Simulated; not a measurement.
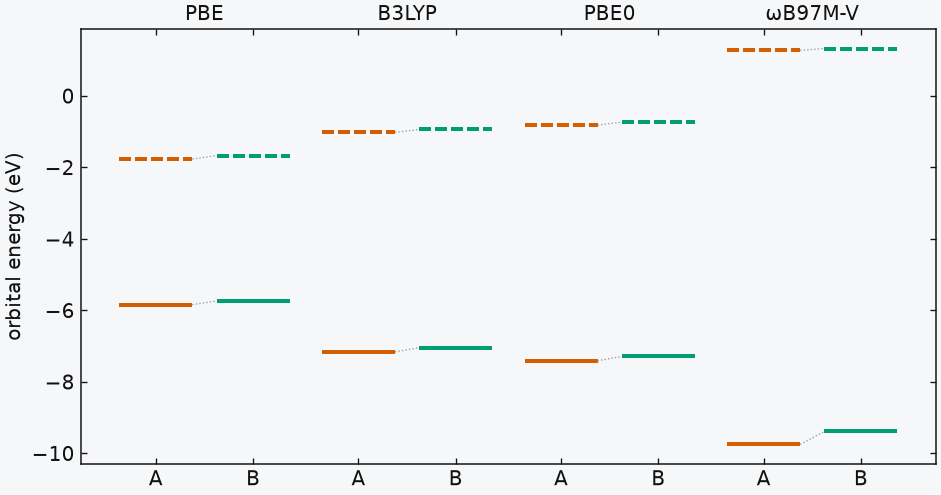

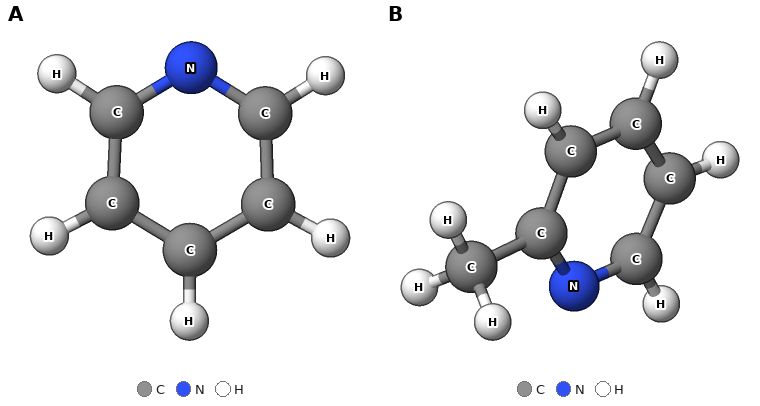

One change: A, C₅H₅N (SMILES c1ccncc1), becomes B, C₆H₇N (SMILES Cc1ccccn1). H on C is replaced by CH₃. HOMO (solid) and LUMO (dashed) computed in def2-TZVPP at PBE0-D4/def2-TZVP geometries, both minima by their frequencies, gas phase. Empty levels above zero depend strongly on the basis.

What does the change do to HOMO and LUMO?

Answer. PBE: the HOMO rises by 0.10 eV, the LUMO rises by 0.10 eV, and the separation goes from 4.07 to 4.07 eV. B3LYP: the HOMO rises by 0.12 eV, the LUMO rises by 0.08 eV, and the separation goes from 6.14 to 6.11 eV. PBE0: the HOMO rises by 0.12 eV, the LUMO rises by 0.08 eV, and the separation goes from 6.59 to 6.55 eV. ωB97M-V: the HOMO rises by 0.36 eV, the LUMO rises by 0.05 eV, and the separation goes from 11.02 to 10.71 eV.

Do the functionals agree on the effect?

Answer. They agree on the direction for both levels; the HOMO shift lies between 0.10 and 0.36 eV and the LUMO shift between 0.05 and 0.10 eV, while the separations themselves differ by up to 6.9 eV between functionals.
